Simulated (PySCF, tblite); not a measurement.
# C₄H₁₂GeSi: geometry, infrared bands and NMR shifts

Aim: predict the infrared bands and NMR shifts of C₄H₁₂GeSi (`CC/C=[CH]/[GeH2][SiH3]`).

Computed with tblite 0.8.0 and PySCF 2.14.0, with density-fitted response routines of our own, on a single molecule in the gas phase. Atoms are numbered from 0 throughout.

### Step 1. The starting structure

18 atoms, charge 0, multiplicity 1; geometry from: force field or distance geometry start.

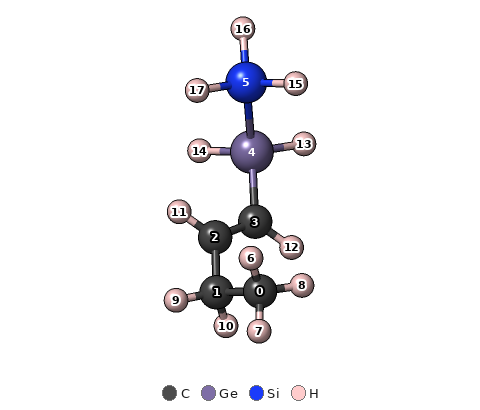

The starting geometry (carbon dark grey, germanium purple, silicon blue, hydrogen pink), atoms numbered.

### Step 2. Relaxing the molecule with GFN2-xTB

What the job is given:

```
{"job": {"kind": "relax", "xc": "GFN2-xTB", "basis": "xTB"}, "charge": 0, "multiplicity": 1}
C     -2.501100    -0.002200     1.016700
C     -2.155800     0.470600    -0.400600
C     -0.655600     0.428600    -0.612300
C      0.000200    -0.715000    -0.737800
Ge     1.899800    -0.731200    -1.015500
Si     2.939000     0.337700     0.741000
H     -2.001400     0.640000     1.770300
H     -3.601100     0.083800     1.170100
H     -2.203400    -1.061100     1.168400
H     -2.515800     1.507300    -0.520300
H     -2.665200    -0.175800    -1.143900
H     -0.134200     1.369900    -0.710300
H     -0.524100    -1.671300    -0.645300
H      2.409100    -2.193000    -1.117200
H      2.218600     0.026600    -2.340100
H      2.633400    -0.372100     2.005100
H      4.398800     0.348200     0.526700
H      2.449800     1.715300     0.833500
```

Command:

```bash
$ OMP_NUM_THREADS=1 python probes_run.py task.json out
```

One launch serves the whole session: the jobs run in the order shown.

Log:

```text
step      E/eV     max force
  0    -497.77483    0.915
  1    -497.83483    0.530
  2    -497.87249    0.367
  3    -497.88430    0.355
  4    -497.89717    0.271
  5    -497.90805    0.268
  6    -497.91780    0.216
  7    -497.92497    0.200
  8    -497.93186    0.184
  9    -497.93639    0.148
 10    -497.93879    0.094
 11    -497.94020    0.074
 12    -497.94165    0.093
 13    -497.94318    0.115
 14    -497.94442    0.088
 15    -497.94518    0.072
 16    -497.94567    0.069
 17    -497.94613    0.063
 18    -497.94662    0.056
 19    -497.94717    0.075
 20    -497.94779    0.071
 21    -497.94848    0.076
 22    -497.94925    0.074
 23    -497.95015    0.077
 24    -497.95122    0.117
 25    -497.95246    0.121
 26    -497.95366    0.078
 27    -497.95474    0.088
 28    -497.95584    0.081
 29    -497.95707    0.129
 30    -497.95858    0.146
 31    -497.96051    0.129
 32    -497.96287    0.114
 33    -497.96554    0.142
 34    -497.96820    0.168
 35    -497.97056    0.147
 36    -497.97218    0.105
 37    -497.97244    0.120
 38    -497.97375    0.073
 39    -497.97446    0.062
 40    -497.97637    0.091
 41    -497.97790    0.130
 42    -497.97981    0.126
 43    -497.98081    0.123
 44    -497.98190    0.109
 45    -497.98284    0.096
 46    -497.98457    0.155
 47    -497.98704    0.165
 48    -497.99007    0.119
 49    -497.99261    0.120
 50    -497.99457    0.105
 51    -497.99156    0.308
 52    -497.99736    0.141
 53    -497.99869    0.119
 54    -498.00404    0.174
 55    -498.00592    0.117
 56    -498.00810    0.128
 57    -498.01150    0.120
 58    -498.01319    0.094
 59    -498.01528    0.085
 60    -498.01658    0.091
 61    -498.01728    0.087
 62    -498.01790    0.081
 63    -498.01919    0.063
 64    -498.02031    0.059
 65    -498.02119    0.050
 66    -498.02174    0.054
 67    -498.02222    0.052
 68    -498.02285    0.058
 69    -498.02368    0.066
 70    -498.02460    0.072
 71    -498.02553    0.083
 72    -498.02654    0.091
 73    -498.02767    0.092
 74    -498.02868    0.073
 75    -498.02934    0.071
 76    -498.02975    0.058
 77    -498.03010    0.045
 78    -498.03044    0.023
 79    -498.03059    0.025
 80    -498.03069    0.030
 81    -498.03077    0.030
 82    -498.03088    0.029
 83    -498.03101    0.028
 84    -498.03114    0.031
 85    -498.03126    0.029
 86    -498.03141    0.027
 87    -498.03157    0.028
 88    -498.03171    0.028
 89    -498.03183    0.028
 90    -498.03196    0.031
 91    -498.03217    0.033
 92    -498.03245    0.039
 93    -498.03271    0.035
 94    -498.03287    0.026
 95    -498.03295    0.022
 96    -498.03302    0.022
 97    -498.03311    0.036
 98    -498.03321    0.026
 99    -498.03331    0.046
100    -498.03343    0.043
101    -498.03367    0.030
102    -498.03386    0.030
103    -498.03407    0.023
104    -498.03419    0.025
105    -498.03428    0.021
106    -498.03439    0.027
107    -498.03452    0.028
108    -498.03463    0.024
109    -498.03474    0.026
110    -498.03484    0.025
111    -498.03497    0.025
112    -498.03512    0.024
113    -498.03523    0.024
114    -498.03530    0.024
115    -498.03534    0.019
116    -498.03539    0.017
117    -498.03546    0.014
118    -498.03550    0.016
119    -498.03554    0.015
120    -498.03556    0.012
121    -498.03559    0.012
122    -498.03563    0.013
123    -498.03567    0.017
124    -498.03573    0.021
125    -498.03581    0.026
126    -498.03592    0.029
127    -498.03607    0.026
128    -498.03624    0.028
129    -498.03643    0.028
130    -498.03665    0.032
131    -498.03691    0.041
132    -498.03721    0.055
133    -498.03751    0.050
134    -498.03778    0.037
135    -498.03802    0.038
136    -498.03826    0.037
137    -498.03848    0.049
138    -498.03867    0.045
139    -498.03889    0.023
140    -498.03909    0.020
141    -498.03921    0.026
142    -498.03934    0.027
143    -498.03943    0.020
144    -498.03950    0.017
145    -498.03958    0.023
146    -498.03968    0.032
147    -498.03976    0.028
148    -498.03983    0.019
149    -498.03986    0.014
150    -498.03989    0.016
151    -498.03992    0.016
152    -498.03995    0.016
153    -498.03998    0.014
154    -498.04000    0.008
```

The steps of the relaxation: (not every step is listed)

| step | energy from step 0 (eV) | largest force (eV/Å) |
| --- | --- | --- |
| 0 | 0.0000 | 0.9150 |
| 1 | -0.0600 | 0.5303 |
| 2 | -0.0977 | 0.3667 |
| 3 | -0.1095 | 0.3547 |
| 4 | -0.1223 | 0.2714 |
| 5 | -0.1332 | 0.2677 |
| 6 | -0.1430 | 0.2159 |
| 7 | -0.1501 | 0.2004 |
| 8 | -0.1570 | 0.1839 |
| 22 | -0.1744 | 0.0740 |
| 36 | -0.1973 | 0.1054 |
| 50 | -0.2197 | 0.1052 |
| 64 | -0.2455 | 0.0591 |
| 78 | -0.2556 | 0.0227 |
| 92 | -0.2576 | 0.0387 |
| 106 | -0.2596 | 0.0269 |
| 120 | -0.2607 | 0.0118 |
| 134 | -0.2629 | 0.0366 |
| 148 | -0.2650 | 0.0188 |
| 149 | -0.2650 | 0.0145 |
| 150 | -0.2651 | 0.0164 |
| 151 | -0.2651 | 0.0156 |
| 152 | -0.2651 | 0.0160 |
| 153 | -0.2652 | 0.0136 |
| 154 | -0.2652 | 0.0082 |

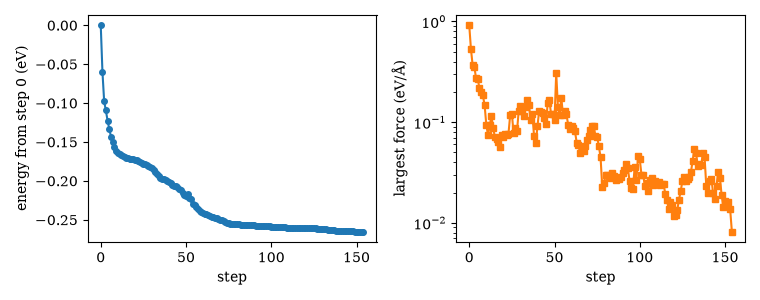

Energy and force, step by step.

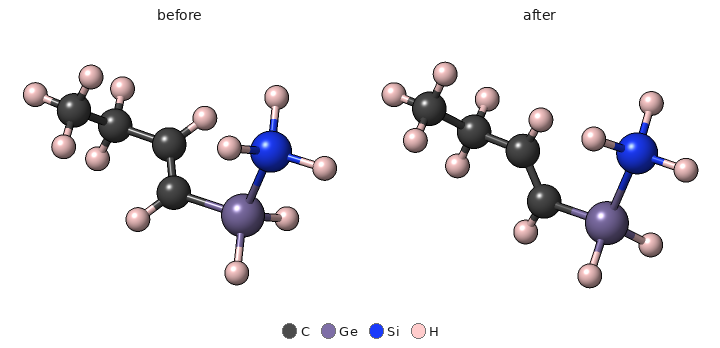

Before and after, at one scale.

Distances of close pairs at the start and the end, largest changes first:

| bond | before (Å) | after (Å) | change (Å) |
| --- | --- | --- | --- |
| Ge4–H14 | 1.559 | 1.515 | -0.044 |
| Ge4–H13 | 1.551 | 1.515 | -0.036 |
| Ge4–Si5 | 2.304 | 2.336 | +0.032 |
| C3–Ge4 | 1.920 | 1.950 | +0.030 |
| C0–H7 | 1.114 | 1.088 | -0.026 |
| C0–H8 | 1.110 | 1.088 | -0.022 |
| C0–H6 | 1.109 | 1.088 | -0.021 |
| C1–C2 | 1.516 | 1.495 | -0.020 |

The final coordinates are the input of the step that follows.

### Step 3. Vibrational analysis with GFN2-xTB

What the job is given:

```
{"job": {"kind": "ir", "xc": "GFN2-xTB", "basis": "xTB"}, "charge": 0, "multiplicity": 1}
C     -2.667052     0.075278     1.107880
C     -2.115622     0.365424    -0.287926
C     -0.629229     0.205313    -0.318289
C      0.047005    -0.602752    -1.122940
Ge     1.988191    -0.776775    -1.057853
Si     2.975428     0.478385     0.647303
H     -2.230262     0.753051     1.838591
H     -3.747516     0.198911     1.125279
H     -2.430744    -0.945266     1.401981
H     -2.369399     1.394117    -0.562910
H     -2.577346    -0.303876    -1.016987
H     -0.093152     0.807735     0.408630
H     -0.501870    -1.200037    -1.842030
H      2.270929    -2.263406    -0.980805
H      2.502122    -0.465199    -2.448971
H      2.513708     0.013760     1.957313
H      4.433646     0.377208     0.619016
H      2.622404     1.894446     0.521062
```

Log:

```text
mode    cm-1     km/mol
  1      36.5      0.06
  2      58.4      0.03
  3      70.7      0.09
  4      90.6      0.20
  5     129.7      0.21
  6     182.5      2.74
  7     236.7      3.52
  8     308.5     40.54
  9     321.3      7.45
 10     376.0      0.77
 11     384.5     11.48
 12     465.2     24.72
 13     476.5      2.52
 14     612.5     28.25
 15     629.5    266.04
 16     687.7    421.18
 17     727.9     31.47
 18     793.3    357.69
 19     794.8    153.69
 20     799.6    145.38
 21     829.7      9.30
 22     892.0    178.84
 23     941.8     21.24
 24    1014.7     12.01
 25    1054.4      4.60
 26    1080.4      2.59
 27    1113.5      7.81
 28    1206.4      7.43
 29    1244.8      0.88
 30    1291.8      0.70
 31    1328.0      1.05
 32    1410.6      1.03
 33    1476.7      0.89
 34    1501.3      3.23
 35    1505.2      2.39
 36    1674.7     36.38
 37    1864.6    420.39
 38    1918.5    557.58
 39    2239.6    209.43
 40    2242.7    378.48
 41    2264.4    311.58
 42    2941.8     35.53
 43    2980.3     14.71
 44    3006.3     33.20
 45    3010.5     80.96
 46    3029.7     63.94
 47    3031.9     54.64
 48    3036.7     28.42
```

The strongest bands and the atoms that carry them (share of the mass-weighted mode):

| cm⁻¹ | km/mol | atoms |
| --- | --- | --- |
| 630 | 266.0 | H14 56 %, C3 15 % |
| 688 | 421.2 | C3 38 %, H13 18 % |
| 793 | 357.7 | H15 33 %, H16 25 %, H17 18 % |
| 1865 | 420.4 | H14 52 %, H13 47 % |
| 1918 | 557.6 | H13 51 %, H14 47 % |
| 2240 | 209.4 | H17 83 %, H15 15 % |
| 2243 | 378.5 | H15 82 %, H17 14 % |
| 2264 | 311.6 | H16 96 % |

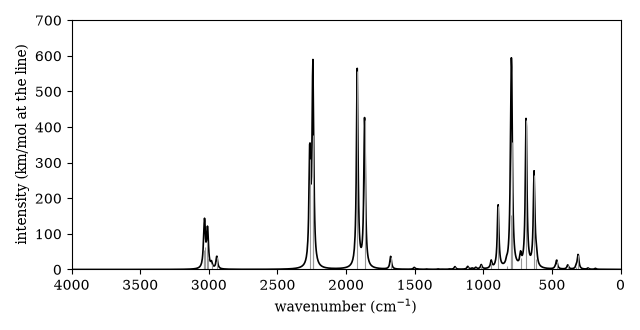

The infrared spectrum from these modes, unscaled. Lines are broadened to a width of 14 cm⁻¹ (Lorentzian).

### Step 4. NMR shieldings: PBE0/pcSseg-1

Same as in step 3 but for these lines:

```diff
@@ -1,2 +1,2 @@
-{"job": {"kind": "ir", "xc": "GFN2-xTB", "basis": "xTB"}, "charge": 0, "multiplicity": 1}
+{"job": {"kind": "nmr", "xc": "PBE0", "basis": "pcSseg-1"}, "charge": 0, "multiplicity": 1}
 C     -2.667052     0.075278     1.107880
```

Method: GIAO PBE0/pcSseg-1 NMR shielding, non-relativistic, gas phase.

Log:

```text
coarse grid: 64216 points
cycle   1  E = -2525.2053693236  dE = -3.757e-01  |g| = 8.984e-01  |ddm| = 3.756e+00
cycle   2  E = -2525.1804523032  dE =  2.492e-02  |g| = 9.084e-01  |ddm| = 9.701e-01
cycle   3  E = -2525.2760919399  dE = -9.564e-02  |g| = 8.608e-02  |ddm| = 6.322e-01
cycle   4  E = -2525.2773957540  dE = -1.304e-03  |g| = 2.160e-02  |ddm| = 9.506e-02
cycle   5  E = -2525.2775201172  dE = -1.244e-04  |g| = 6.529e-03  |ddm| = 2.574e-02
cycle   6  E = -2525.2775294958  dE = -9.379e-06  |g| = 2.402e-03  |ddm| = 7.865e-03
final grid: 134264 points
cycle   7  E = -2525.2775610079  dE =  3.217e-06  |g| = 4.293e-03  |ddm| = 6.148e-03
cycle   8  E = -2525.2775497708  dE =  1.124e-05  |g| = 7.876e-03  |ddm| = 1.010e-02
cycle   9  E = -2525.2775658372  dE = -1.607e-05  |g| = 2.398e-04  |ddm| = 6.410e-03
cycle  10  E = -2525.2775658540  dE = -1.671e-08  |g| = 4.706e-05  |ddm| = 2.756e-04
cycle  11  E = -2525.2775658543  dE = -3.447e-10  |g| = 2.131e-06  |ddm| = 4.307e-05
converged SCF energy = -2525.2775658543

GIAO shielding tensors (ppm)
atom      isotropic    diamagn.    paramagn.     s11        s22        s33       span
  0 C      170.170     247.019     -76.849    160.028    164.831    185.651     25.623
  1 C      150.388     247.749     -97.361    138.530    142.117    170.516     31.986
  2 C       25.120     259.491    -234.370   -102.467     40.622    137.205    239.672
  3 C       57.248     260.102    -202.853    -44.484     58.132    158.097    202.581
  4 Ge    1591.091    2756.205   -1165.114   1495.274   1559.499   1718.500    223.226
  5 Si     466.046     879.901    -413.855    459.984    464.035    474.120     14.137
  6 H       30.629      30.331       0.298     26.700     29.240     35.946      9.246
  7 H       30.500      27.381       3.118     26.109     27.560     37.830     11.721
  8 H       30.825      30.300       0.525     27.095     29.484     35.896      8.800
  9 H       29.348      30.265      -0.918     25.344     28.264     34.435      9.091
 10 H       29.623      31.578      -1.956     25.639     29.792     33.437      7.797
 11 H       25.557      36.930     -11.373     21.554     22.959     32.157     10.603
 12 H       25.551      34.109      -8.558     23.452     24.217     28.985      5.533
 13 H       27.691      29.398      -1.707     21.161     22.581     39.332     18.171
 14 H       27.662      29.175      -1.512     21.065     22.481     39.441     18.376
 15 H       28.090      29.064      -0.974     24.424     26.057     33.788      9.364
 16 H       28.224      28.090       0.133     24.410     25.543     34.719     10.309
 17 H       28.045      29.050      -1.005     24.343     26.133     33.659      9.316
```

Wall time 61 s (1 thread of Arm Neoverse N1, shared host); peak memory 0.8 GiB.

The references, computed at this level on geometries of the same kind, shield at (ppm): 1H TMS 31.72, 13C TMS 186.9, 29Si TMS 349.2, 73Ge GeMe4 1331. Their shielding less the atom's gives the shift. The references are single molecules in the gas phase. Atoms listed in one row are averaged.

| atoms | environment | σ (ppm) | δ (ppm) |
| --- | --- | --- | --- |
| C2 | alkene CH | 25.1 | 161.8 |
| C3 | alkene CH | 57.2 | 129.7 |
| C1 | allylic sp3 CH2 | 150.4 | 36.5 |
| C0 | methyl carbon | 170.2 | 16.8 |
| H12 | hydrogen on an alkene CH | 25.55 | 6.17 |
| H11 | hydrogen on an alkene CH | 25.56 | 6.16 |
| H13, H14 | hydrogen on a germanium bonded to C, Si | 27.68 | 4.04 |
| H15, H16, H17 | hydrogen on a silicon bonded to Ge | 28.12 | 3.60 |
| H9, H10 | hydrogen on an allylic sp3 CH2 | 29.49 | 2.23 |
| H6, H7, H8 | hydrogen on a methyl carbon | 30.65 | 1.07 |
| Ge4 | germanium bonded to C, Si, 2 H | 1591 | -260 |
| Si5 | silicon bonded to Ge, 3 H | 466.0 | -116.9 |

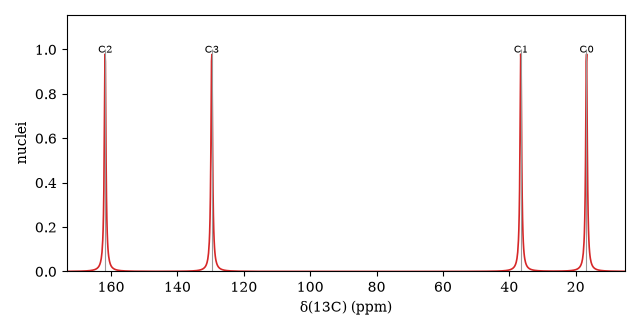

13C lines at the computed shifts, without couplings. Lines are broadened to a width of 0.58 ppm (Lorentzian).

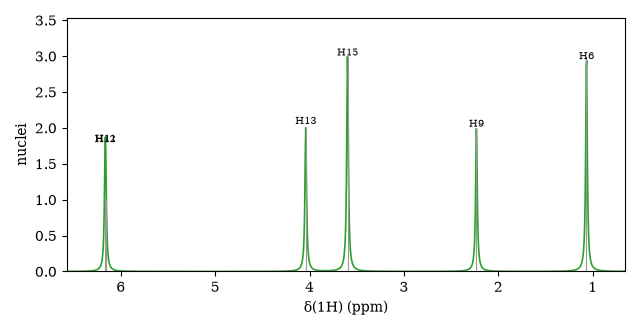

1H lines at the computed shifts, without couplings. Lines are broadened to a width of 0.02 ppm (Lorentzian).

Charges from the same density, by scheme (e):

| atoms | Mulliken | IAO | Hirshfeld | ESP fit |
| --- | --- | --- | --- | --- |
| C0 | -0.29 | -0.41 | -0.12 | -0.21 |
| C1 | -0.19 | -0.26 | -0.06 | 0.18 |
| C2 | -0.17 | -0.11 | -0.04 | -0.20 |
| C3 | -0.41 | -0.39 | -0.14 | -0.35 |
| Ge4 | 0.11 | 0.35 | 0.23 | 0.20 |
| Si5 | 0.31 | 0.30 | 0.22 | 0.18 |

Hirshfeld charges:

C0 -0.12; C1 -0.06; C2 -0.04; C3 -0.14; Ge4 0.23; Si5 0.22; H6 0.04; H7 0.04; H8 0.04; H9 0.04; H10 0.04; H11 0.04; H12 0.04; H13 -0.08; H14 -0.08; H15 -0.07; H16 -0.07; H17 -0.07

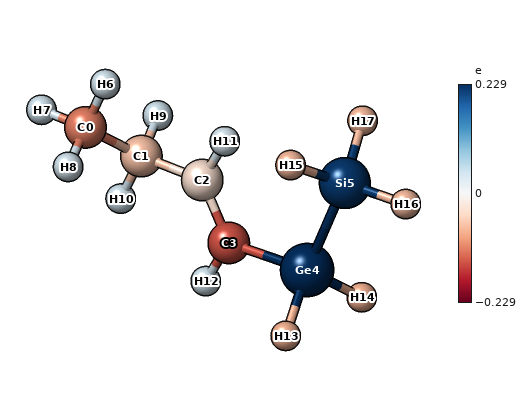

Hirshfeld charges, as colours on the atoms.

Mayer bond orders: C0–C1 1.04, C1–C2 1.03, C2–C3 1.85, C3–Ge4 0.90, Ge4–Si5 0.92.

### Step 5. What came out

| quantity | value |
| --- | --- |
| strongest single infrared mode (GFN2-xTB) | 1918 cm⁻¹, 558 km/mol |
| zero-point energy (GFN2-xTB) | 84.8 kcal/mol |
| 13C shifts against TMS (PBE0/pcSseg-1) | 161.8, 129.7, 36.5, 16.8 ppm |
| 1H shifts against TMS (PBE0/pcSseg-1, means over atoms taken as alike) | 6.17, 6.16, 4.04, 3.60, 2.23, 1.07 ppm |
| 73Ge shifts against GeMe4 (PBE0/pcSseg-1) | -260 ppm |
| 29Si shifts against TMS (PBE0/pcSseg-1) | -116.9 ppm |

**Reading.** Over 154 steps the energy fell by 0.265 eV; of the close pairs, Ge4–H14 changed most, 1.559 to 1.515 Å. All 48 modes are real, so the xTB geometry is a minimum. The strongest single mode, at 1918 cm⁻¹, moves mainly H13 and H14. GFN2-xTB is a fitted tight-binding method: band positions and strengths are rough. Its intensities can rank the bands wrongly. At PBE0/pcSseg-1: The largest span, 240 ppm, is at C2, where the paramagnetic term is -234 ppm. Spin-orbit coupling is left out, which matters for shieldings and couplings at and beside the heavy atoms.
